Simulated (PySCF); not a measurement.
# NMR shielding calculation of C3H10Si

System: C3H10Si, SMILES CC[SiH2]C.
Method: GIAO WP04/pcSseg-2 NMR shielding, non-relativistic, gas phase (PySCF 2.14.0).

The geometry comes from this level: PBE0-D3(BJ)/def2-SVP. Figures and captions count atoms from 1; the log counts them from 0 in places.

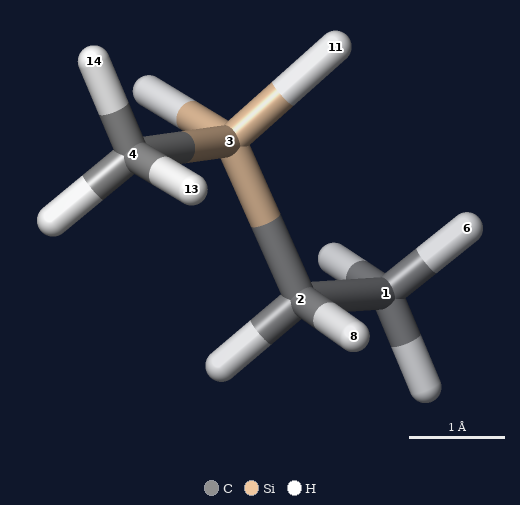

*The input geometry (stick view, seen at a tilt; atoms are numbered from 1 in the order of the input).*

Bond lengths as drawn: C–C 1.53 Å, C–H 1.10 Å, C–Si 1.88 to 1.89 Å and H–Si 1.50 Å.

Input:
```
{"job": {"kind": "nmr", "xc": "WP04", "basis": "pcSseg-2", "pop": false}, "charge": 0, "multiplicity": 1}
C     -2.138661    -0.167939     0.449804
C     -0.711041    -0.661627     0.232768
Si     0.553093     0.712678    -0.045893
C      2.267162     0.018608    -0.389208
H     -2.842648    -1.001246     0.602955
H     -2.501369     0.412948    -0.413227
H     -2.210336     0.486567     1.333283
H     -0.664700    -1.340960    -0.636973
H     -0.374278    -1.261354     1.096916
H      0.599274     1.599461     1.163246
H      0.109588     1.561349    -1.200341
H      2.630842    -0.581453     0.459335
H      2.255576    -0.625733    -1.282207
H      2.990987     0.828395    -0.566306
```

The first line tells a small driver script what to run in PySCF; the rest is the geometry in Å.

Machine: 1 CPU thread, shared host.

Launched with:
```bash
OMP_NUM_THREADS=1 python <driver script> task.json out
```

Output:
```
coarse grid: 11088 points
cycle   1  E = -416.4038635569  dE = -1.341e-01  |g| = 7.067e-01  |ddm| = 2.313e+00
cycle   2  E = -416.3136120446  dE =  9.025e-02  |g| = 8.890e-01  |ddm| = 1.004e+00
cycle   3  E = -416.5288663259  dE = -2.153e-01  |g| = 5.890e-02  |ddm| = 6.116e-01
cycle   4  E = -416.5295373430  dE = -6.710e-04  |g| = 2.668e-02  |ddm| = 5.782e-02
cycle   5  E = -416.5296986216  dE = -1.613e-04  |g| = 9.314e-03  |ddm| = 2.196e-02
cycle   6  E = -416.5297196149  dE = -2.099e-05  |g| = 9.661e-04  |ddm| = 6.189e-03
cycle   7  E = -416.5297198376  dE = -2.228e-07  |g| = 4.052e-04  |ddm| = 1.168e-03
final grid: 99272 points
cycle   8  E = -416.5403643453  dE = -1.206e-04  |g| = 8.023e-03  |ddm| = 5.196e-02
cycle   9  E = -416.5403531159  dE =  1.123e-05  |g| = 1.024e-02  |ddm| = 1.082e-02
cycle  10  E = -416.5403799276  dE = -2.681e-05  |g| = 5.593e-04  |ddm| = 6.356e-03
cycle  11  E = -416.5403799678  dE = -4.014e-08  |g| = 3.244e-04  |ddm| = 5.556e-04
cycle  12  E = -416.5403799908  dE = -2.305e-08  |g| = 8.697e-05  |ddm| = 2.508e-04
cycle  13  E = -416.5403799925  dE = -1.717e-09  |g| = 1.417e-05  |ddm| = 5.672e-05
cycle  14  E = -416.5403799926  dE = -5.309e-11  |g| = 2.378e-06  |ddm| = 1.320e-05
```

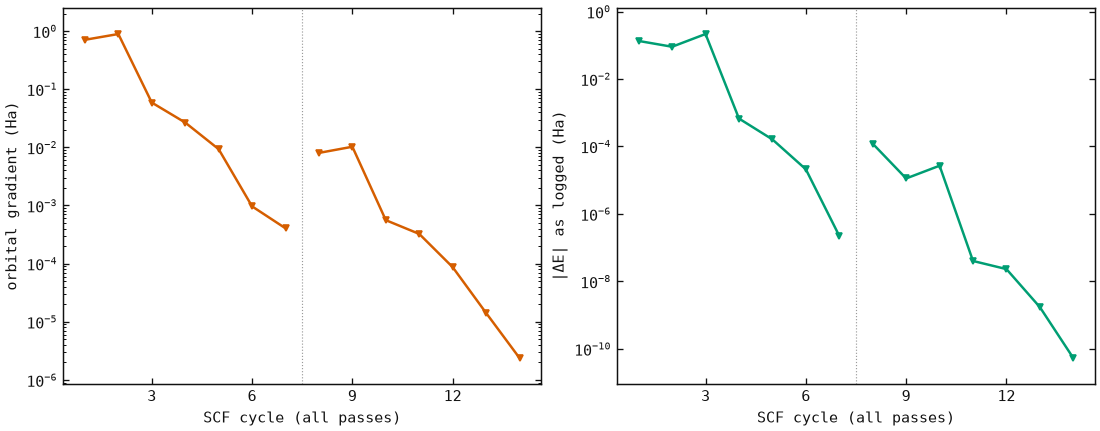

*Convergence of the self-consistent field: orbital gradient and size of the energy change against the SCF cycle. The dotted line marks the change from a coarse to the final integration grid.*

The first 7 cycles use a coarse grid, the final grid takes over at cycle 8, and the field converges after 14 cycles in all.

```
converged SCF energy = -416.5403799926

GIAO shielding tensors (ppm)
atom      isotropic    diamagn.    paramagn.     s11        s22        s33       span
  0 C      158.773     238.539     -79.766    151.448    152.366    172.506     21.057
  1 C      162.585     246.466     -83.881    154.184    159.262    174.309     20.125
  2 Si     357.494     881.832    -524.338    318.777    348.831    404.875     86.098
  3 C      177.009     243.710     -66.700    175.087    175.570    180.371      5.284
  4 H       30.342      27.965       2.377     25.927     28.019     37.080     11.153
  5 H       30.660      29.745       0.915     26.670     29.051     36.258      9.588
  6 H       30.662      29.575       1.087     26.686     29.011     36.290      9.604
  7 H       31.050      32.885      -1.835     26.649     30.487     36.014      9.365
  8 H       31.015      32.585      -1.569     26.682     30.373     35.990      9.308
  9 H       28.147      31.299      -3.153     25.136     27.094     32.210      7.074
 10 H       28.173      31.481      -3.308     25.131     27.209     32.179      7.048
 11 H       31.518      30.623       0.895     27.760     29.485     37.309      9.549
 12 H       31.536      30.869       0.667     27.758     29.563     37.288      9.530
 13 H       31.426      28.714       2.712     27.592     28.465     38.220     10.629
```

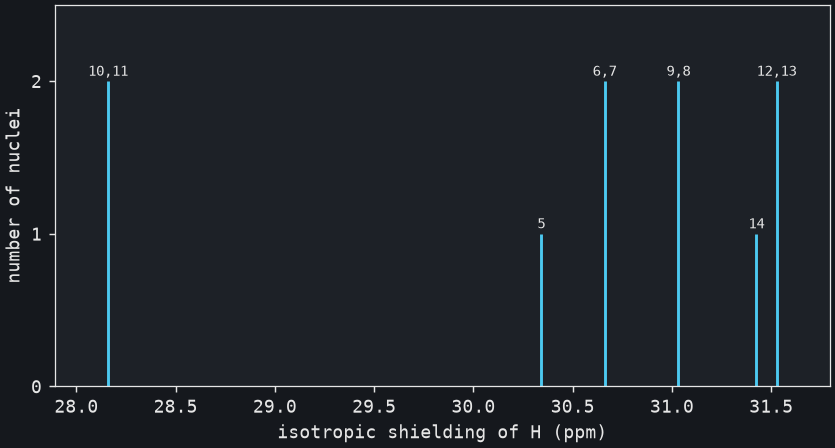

*Isotropic shieldings of the hydrogen nuclei in this fixed geometry, labelled by atom number; shielding grows to the right, so chemical shift grows to the left.*

The least shielded is H10 (28.1 ppm), the most shielded H13 (31.5 ppm).

Results in brief:

- outcome: converged
- total energy: −416.540380 hartree
- HOMO: −9.37 eV
- LUMO: −0.70 eV
- dipole moment: 0.76 D
- isotropic shielding, C: 158.8 to 177.0 ppm
- isotropic shielding, Si: 357.5 ppm
- isotropic shielding, H: 28.1 to 31.5 ppm
- wall time: 31 s
- peak memory: 1.1 GiB

Hardware: one thread of Arm Neoverse V1. The machine was shared with other jobs.
